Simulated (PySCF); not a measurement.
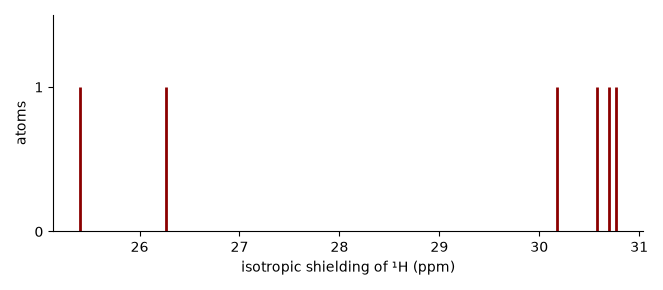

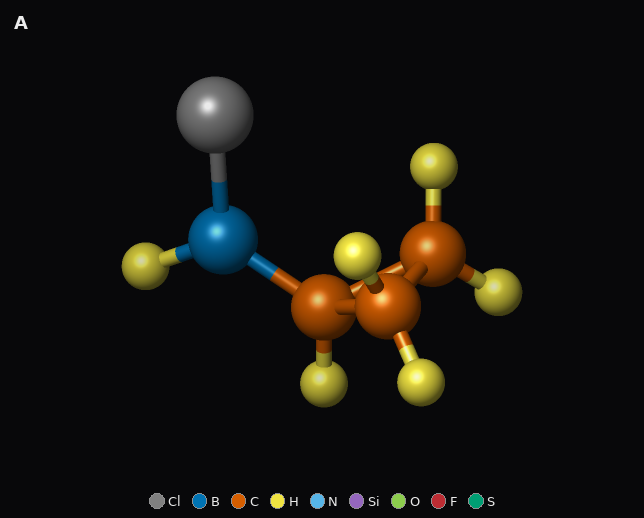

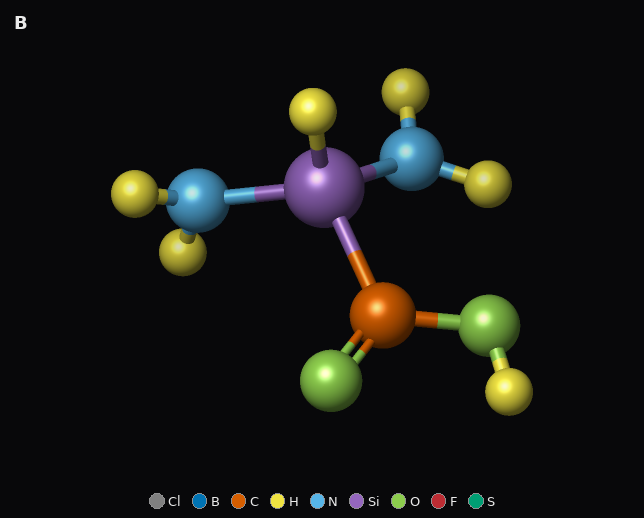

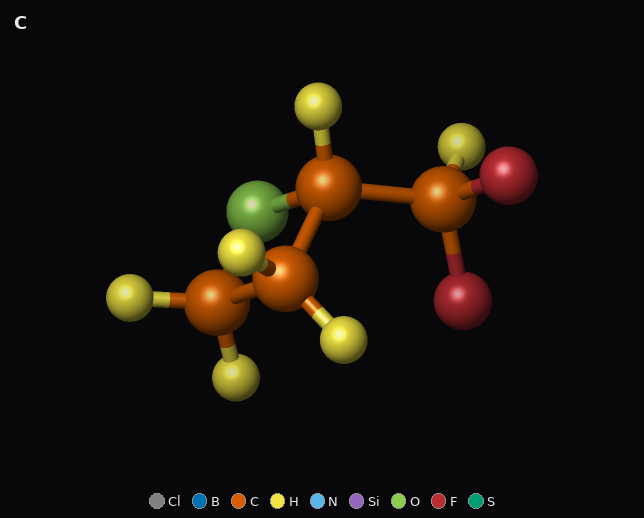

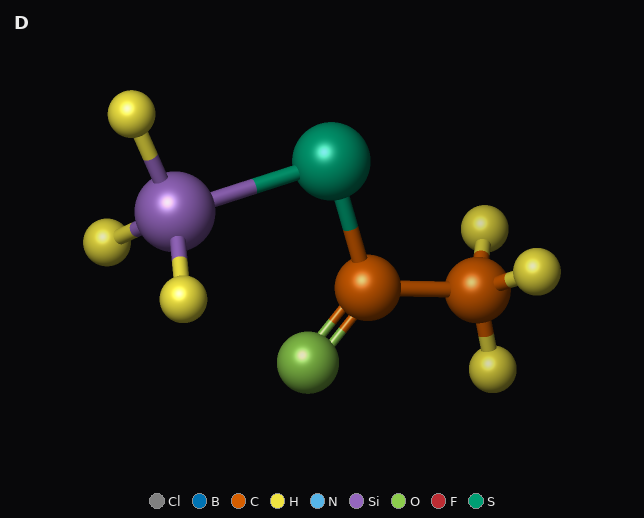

The sticks are computed shieldings of one of the molecules, for one fixed geometry (PBE0-D3(BJ)/def2-SVP) with near-equal lines merged to their mean. Low shielding means a high chemical shift. Method: GIAO PBE0/cc-pVTZ NMR shielding, non-relativistic, gas phase (PySCF 2.14.0).

**Match the spectrum to a structure.**

B, `N[SiH](N)C(=O)O`. Its 6 H atoms give lines at 25.40, 26.27, 30.18, 30.58, 30.69, 30.77 ppm.

Timing: 4 timed runs behind this (PBE0/cc-pVTZ NMR shielding; inputs of 11 to 13 atoms) took 31 to 49 s of wall time each, on one thread of Arm Neoverse V1 or Arm Neoverse V2. The hosts were shared with other jobs, which can slow a run.
